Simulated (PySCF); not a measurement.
## Geometry relaxation of C3H8AlAs

System: C3H8AlAs.
Method: PBE0-D3(BJ)/def2-SVP geometry optimisation, gas phase (PySCF 2.14.0).

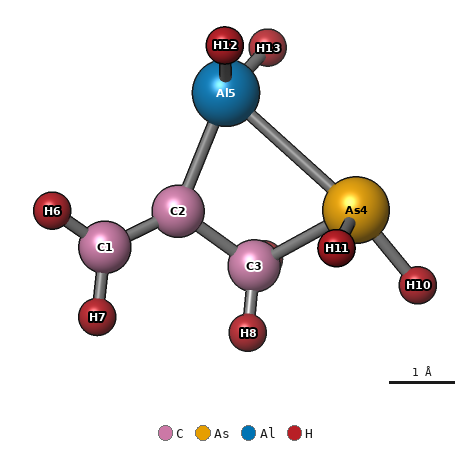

Figure 1. The structure as given in the input (ball-and-stick view, seen on its broad side; atoms are numbered from 1 in the order of the input). Sticks mark near contacts.

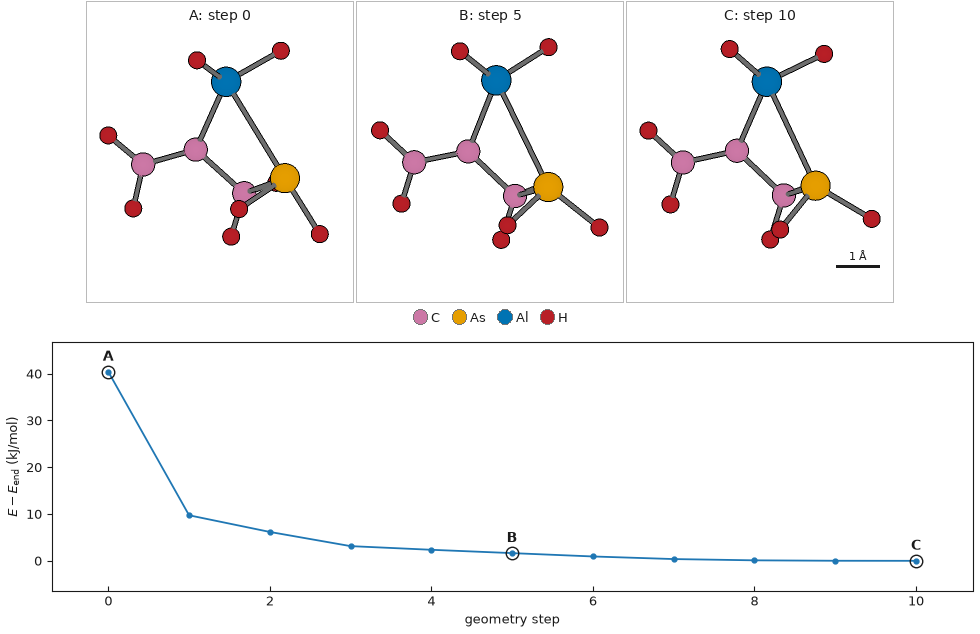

Figure 2. Frames of the relaxation (ball-and-stick view, seen at a tilt) above the curves, on which the letters mark them (steps are counted from 0).

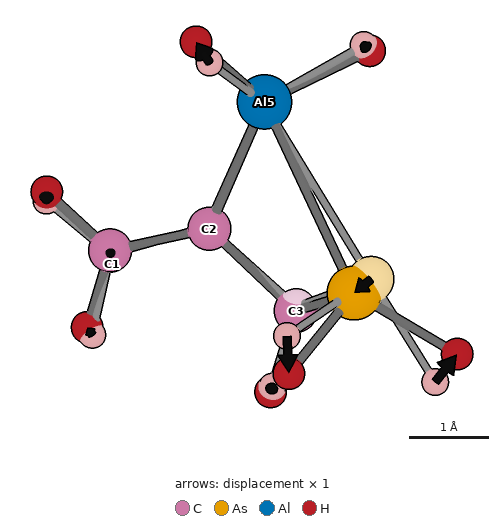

Figure 3. Start (faint) and end (solid) with the displacements as black arrows, at true length (ball-and-stick view, seen at a tilt). The two geometries are laid on each other by the best rigid fit. The largest move after the best rigid fit is that of H11, 0.48 Å. Largest moves by element: H 0.48 Å, As 0.29 Å, C 0.08 Å, Al 0.02 Å. Among the contacts that change: As4–Al5 2.735 → 2.796 Å, Al5–H13 1.542 → 1.597 Å, Al5–H12 1.539 → 1.592 Å, C1–H6 1.058 → 1.095 Å. Among the angles that change: Al5–As4–H10 163.7° → 141.9°, Al5–As4–H11 100.8° → 120.6°, As4–Al5–H12 104.8° → 115.6°. After 10 geometry steps the energy has fallen by 40.4 kJ/mol. Largest force component: 1.9 eV/Å at the start, 0.016 eV/Å at the end. (Atoms are counted from 1 in the order of the input.)

These pictures come from the run below.

Input file
```
{"job": {"xc": "PBE0", "basis": "def2-SVP", "d3": "d3bj", "grid": 1, "maxiter": 30, "shake": 0.01, "kind": "geom"}, "charge": 0, "multiplicity": 1}
C     -0.929810    -1.852240    -0.029510
C     -0.037110    -0.869900     0.080140
C     -0.291550     0.324330     0.981390
As     0.293590     1.905280    -0.078080
Al     1.537600    -0.337670    -1.027740
H     -0.798640    -2.667270    -0.690640
H     -1.872260    -1.828620     0.522480
H     -1.280450     0.387210     1.371850
H      0.410240     0.276990     1.868220
H     -0.363750     2.950850     0.832790
H     -0.978250     1.906710    -0.925120
H      1.435520    -0.225240    -2.559450
H      2.880690     0.012670    -0.356660
```

The first line tells a small driver script what to run in PySCF; the rest is the geometry in Å.

Launch command:
```bash
OMP_NUM_THREADS=1 python <driver script> task.json out
```

Output
```
step   0  E = -2596.40497983  max force = 0.037741
step   1  E = -2596.41666662  max force = 0.010601
step   2  E = -2596.41802325  max force = 0.007209
step   3  E = -2596.41917798  max force = 0.003021
step   4  E = -2596.41947608  max force = 0.002129
step   5  E = -2596.41974767  max force = 0.001874
step   6  E = -2596.42001962  max force = 0.003399
step   7  E = -2596.42023168  max force = 0.002738
step   8  E = -2596.42033463  max force = 0.001597
step   9  E = -2596.42036952  max force = 0.000692
step  10  E = -2596.42037528  max force = 0.000313
optimisation converged
```

Trajectory as extended XYZ (Å, eV, eV/Å), 8 of the 11 frames kept, from step=0 to step=10
```
13
Properties=species:S:1:pos:R:3:forces:R:3 step=0 energy=-70651.77817
C    -0.9298   -1.8522   -0.0295   -0.3052   0.8384   0.5435
C    -0.0371   -0.8699    0.0801    0.3900   0.8951  -0.0475
C    -0.2915    0.3243    0.9814    1.9407  -0.5597   0.3333
As    0.2936    1.9053   -0.0781   -1.5101   0.2481   0.4306
Al    1.5376   -0.3377   -1.0277   -0.2443  -0.4408   0.3222
H    -0.7986   -2.6673   -0.6906    0.2094  -1.1396  -0.8920
H    -1.8723   -1.8286    0.5225   -0.1563  -0.0813   0.2277
H    -1.2805    0.3872    1.3719   -1.3218   0.1998   0.3786
H     0.4102    0.2770    1.8682   -0.4228   0.1279  -0.6551
H    -0.3638    2.9508    0.8328    0.6034   0.0394  -0.0958
H    -0.9782    1.9067   -0.9251    0.2082  -0.0210  -0.1544
H     1.4355   -0.2252   -2.5595   -0.1008  -0.0424  -0.8163
H     2.8807    0.0127   -0.3567    0.7095  -0.0639   0.4251
13
Properties=species:S:1:pos:R:3:forces:R:3 step=1 energy=-70652.09618
C    -0.9145   -1.8094   -0.0568   -0.0032  -0.1353  -0.2302
C    -0.0388   -0.8073    0.0937   -0.0139   0.1126  -0.1525
C    -0.3040    0.3416    1.0304   -0.1281   0.0153   0.2216
As    0.1899    1.9092   -0.0701   -0.5451  -0.0813   0.0166
Al    1.5485   -0.3966   -1.0429    0.2181   0.1616  -0.0140
H    -0.7493   -2.6339   -0.7664   -0.0199   0.1341   0.0943
H    -1.8572   -1.8450    0.5036   -0.0214  -0.0638   0.1024
H    -1.3266    0.4041    1.4576    0.2147  -0.0929  -0.1556
H     0.4155    0.3169    1.8668    0.0303   0.0954   0.0194
H    -0.2539    3.0473    0.8270    0.2534   0.1232   0.0769
H    -1.0990    1.9486   -0.8750    0.0646  -0.0196  -0.0566
H     1.4332   -0.3569   -2.6369   -0.0095  -0.1099   0.0748
H     2.9621   -0.1357   -0.3422   -0.0399  -0.1395   0.0030
13
Properties=species:S:1:pos:R:3:forces:R:3 step=3 energy=-70652.16452
C    -0.9048   -1.7858   -0.1078   -0.0013   0.0030   0.1001
C    -0.0444   -0.7700    0.0531   -0.0617   0.0296   0.0781
C    -0.3201    0.3393    1.0366    0.1553   0.0347  -0.0385
As    0.0903    1.9215   -0.0674   -0.0484  -0.1022  -0.0536
Al    1.5740   -0.3662   -1.0320   -0.0211   0.0272  -0.0381
H    -0.7452   -2.5740   -0.8470    0.0294  -0.0700  -0.0885
H    -1.8048   -1.8938    0.5166    0.0065   0.0354  -0.0583
H    -1.3261    0.3411    1.4735   -0.1406  -0.0117   0.0751
H     0.4263    0.3538    1.8507   -0.0141  -0.0041  -0.0073
H    -0.2012    3.0919    0.8562    0.0706   0.0150  -0.0049
H    -1.2070    1.9906   -0.8473   -0.0253   0.0274   0.0374
H     1.5010   -0.4396   -2.6188    0.0271  -0.0097  -0.0394
H     2.9679   -0.2262   -0.2776    0.0235   0.0252   0.0380
13
Properties=species:S:1:pos:R:3:forces:R:3 step=4 energy=-70652.17263
C    -0.8983   -1.7941   -0.1242   -0.0130   0.0970   0.0726
C    -0.0587   -0.7634    0.0541    0.1095  -0.0105   0.0556
C    -0.3249    0.3443    1.0435   -0.0225  -0.0470  -0.0796
As    0.0635    1.9188   -0.0763    0.0309  -0.0748  -0.0780
Al    1.5691   -0.3617   -1.0244   -0.0640   0.0059  -0.0197
H    -0.7097   -2.5667   -0.8756   -0.0087  -0.0331  -0.0347
H    -1.8098   -1.9218    0.4783    0.0056   0.0074  -0.0195
H    -1.3252    0.3396    1.4986   -0.0756   0.0089   0.0571
H     0.4366    0.3676    1.8427   -0.0141  -0.0300  -0.0015
H    -0.1557    3.1041    0.8485    0.0371  -0.0022   0.0053
H    -1.2554    2.0191   -0.8142   -0.0221   0.0168   0.0370
H     1.5193   -0.4701   -2.6114    0.0233   0.0043  -0.0221
H     2.9551   -0.2328   -0.2506    0.0134   0.0573   0.0275
13
Properties=species:S:1:pos:R:3:forces:R:3 step=6 energy=-70652.18742
C    -0.8917   -1.8071   -0.1395   -0.0656   0.0092  -0.0547
C    -0.0550   -0.7769    0.0520    0.0500  -0.1748  -0.0503
C    -0.3438    0.3246    1.0374   -0.0007   0.0178   0.0444
As    0.0321    1.8859   -0.1053   -0.0022   0.0151  -0.0096
Al    1.5731   -0.3404   -1.0194   -0.0455   0.0617   0.0290
H    -0.7076   -2.5818   -0.8944    0.0295   0.0567   0.0459
H    -1.8156   -1.9240    0.4437   -0.0199  -0.0169   0.0271
H    -1.3431    0.3124    1.5076    0.0723   0.0008  -0.0725
H     0.4238    0.3545    1.8302   -0.0125   0.0187   0.0207
H    -0.0507    3.0827    0.8275    0.0221  -0.0110   0.0135
H    -1.3317    2.0632   -0.7390    0.0073  -0.0028  -0.0127
H     1.5857   -0.4875   -2.6066   -0.0052  -0.0101   0.0246
H     2.9305   -0.1227   -0.2052   -0.0298   0.0358  -0.0054
13
Properties=species:S:1:pos:R:3:forces:R:3 step=7 energy=-70652.19319
C    -0.8951   -1.8210   -0.1457    0.0307  -0.0548  -0.1408
C    -0.0518   -0.7987    0.0538   -0.0499  -0.1167  -0.0023
C    -0.3514    0.3071    1.0308    0.0459   0.0520   0.0909
As    0.0216    1.8618   -0.1246   -0.0395   0.0353   0.0336
Al    1.5667   -0.3217   -1.0131   -0.0105   0.0908   0.0224
H    -0.6876   -2.5884   -0.9017   -0.0527   0.0041   0.0562
H    -1.8300   -1.9396    0.4204    0.0165  -0.0035   0.0189
H    -1.3522    0.2965    1.4981    0.0699  -0.0032  -0.0867
H     0.4112    0.3436    1.8282   -0.0080   0.0370   0.0121
H     0.0275    3.0556    0.8143    0.0179  -0.0044   0.0129
H    -1.3623    2.0916   -0.6941    0.0144  -0.0071  -0.0332
H     1.6136   -0.4950   -2.5967   -0.0094  -0.0247   0.0252
H     2.8958   -0.0091   -0.1807   -0.0252  -0.0049  -0.0093
13
Properties=species:S:1:pos:R:3:forces:R:3 step=9 energy=-70652.19695
C    -0.8929   -1.8323   -0.1552   -0.0065  -0.0008   0.0203
C    -0.0474   -0.8124    0.0491   -0.0087  -0.0164  -0.0133
C    -0.3484    0.2974    1.0265    0.0137   0.0005   0.0021
As    0.0155    1.8584   -0.1249    0.0022  -0.0109   0.0114
Al    1.5629   -0.2986   -1.0103   -0.0032   0.0356  -0.0055
H    -0.6973   -2.6058   -0.9056    0.0076   0.0035  -0.0063
H    -1.8215   -1.9493    0.4220   -0.0003  -0.0001   0.0007
H    -1.3526    0.2842    1.4792   -0.0081   0.0020  -0.0029
H     0.4060    0.3445    1.8309   -0.0003   0.0012  -0.0030
H     0.0505    3.0426    0.8244   -0.0027  -0.0014  -0.0003
H    -1.3677    2.1015   -0.6888    0.0026   0.0011  -0.0052
H     1.6228   -0.4940   -2.5894    0.0021  -0.0078  -0.0007
H     2.8761    0.0467   -0.1689    0.0017  -0.0064   0.0026
13
Properties=species:S:1:pos:R:3:forces:R:3 step=10 energy=-70652.19710
C    -0.8913   -1.8339   -0.1553    0.0064  -0.0006   0.0114
C    -0.0470   -0.8128    0.0476   -0.0064   0.0063  -0.0041
C    -0.3488    0.2961    1.0261    0.0004  -0.0026  -0.0062
As    0.0146    1.8591   -0.1221    0.0080  -0.0151   0.0046
Al    1.5623   -0.2928   -1.0115   -0.0053   0.0161  -0.0023
H    -0.6944   -2.6052   -0.9074   -0.0001  -0.0035  -0.0038
H    -1.8183   -1.9536    0.4239    0.0015   0.0005  -0.0026
H    -1.3541    0.2820    1.4763   -0.0060   0.0020   0.0057
H     0.4044    0.3442    1.8315    0.0004  -0.0045   0.0001
H     0.0464    3.0412    0.8295   -0.0033   0.0019  -0.0027
H    -1.3666    2.1010   -0.6911    0.0002   0.0023  -0.0006
H     1.6235   -0.4905   -2.5904    0.0018  -0.0010  -0.0014
H     2.8754    0.0481   -0.1684    0.0024  -0.0019   0.0020
```

Results in brief

| quantity | value |
| --- | --- |
| outcome | converged |
| total energy | −2596.420375 hartree |
| dipole moment | 2.75 D |
| point group | C1 |
| hardware | 1 CPU thread, shared host |
| wall time | 85 s |
| peak memory | 0.52 GiB |

Hardware used: one thread of Arm Neoverse V1. The machine was shared with other jobs.
